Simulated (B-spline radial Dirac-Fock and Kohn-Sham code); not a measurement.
The radium atom in the configuration [Rn] 6d1 7s1, which is not the ground configuration. Method: Thomson × f² and Klein–Nishina × S on Dirac–Fock densities, without anomalous dispersion (computed with a B-spline radial code).

A figure with this caption is to be made: «Coherent and incoherent photon scattering cross sections against photon energy, computed at the marked points and joined by straight lines.» What will it show?

Coherent scattering falls from 4440 b at 2.00 keV to 1.27 b at 1.00 MeV. Incoherent scattering is largest at 100 keV among the points computed (36.3 b), and it overtakes the coherent part between 100 keV and 1.00 MeV.

The result:

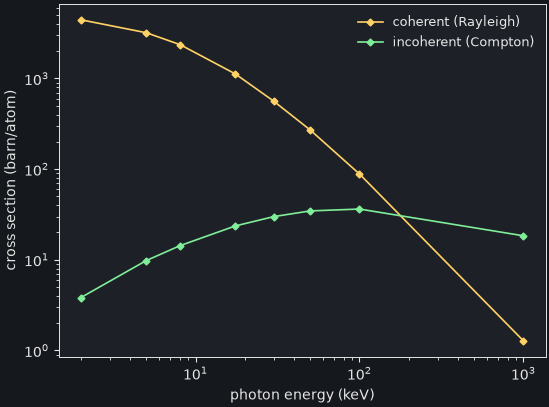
